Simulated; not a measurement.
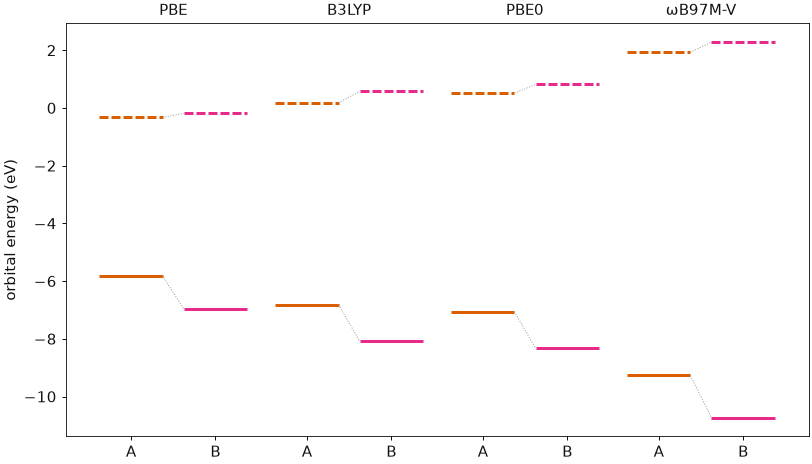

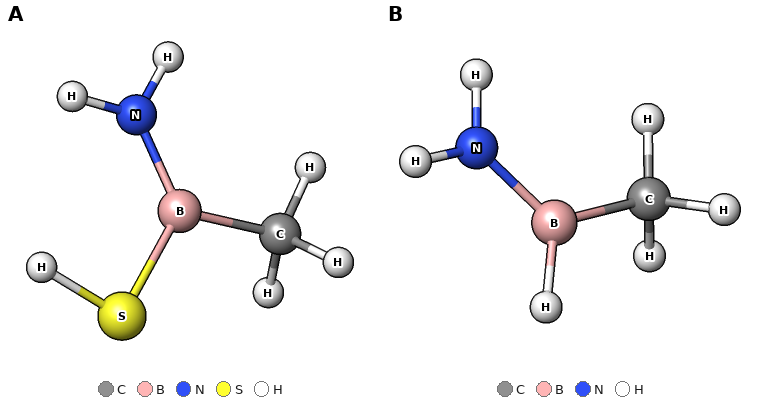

One change: A, CH₆BNS (SMILES CB(N)S), becomes B, CH₆BN (SMILES CBN). SH on B is replaced by H. HOMO (solid) and LUMO (dashed) computed in def2-TZVPP at PBE0-D4/def2-TZVP geometries, both minima by their frequencies, gas phase. Empty levels above zero depend strongly on the basis.

Question: What does the change do to HOMO and LUMO?

Answer: PBE: the HOMO falls by 1.12 eV, the LUMO rises by 0.14 eV, and the separation goes from 5.50 to 6.77 eV. B3LYP: the HOMO falls by 1.26 eV, the LUMO rises by 0.39 eV, and the separation goes from 7.00 to 8.65 eV. PBE0: the HOMO falls by 1.26 eV, the LUMO rises by 0.30 eV, and the separation goes from 7.58 to 9.14 eV. ωB97M-V: the HOMO falls by 1.47 eV, the LUMO rises by 0.37 eV, and the separation goes from 11.19 to 13.02 eV.

Question: Do the functionals agree on the effect?

Answer: They agree on the direction for both levels; the HOMO shift lies between −1.47 and −1.12 eV and the LUMO shift between 0.14 and 0.39 eV, while the separations themselves differ by up to 6.3 eV between functionals.
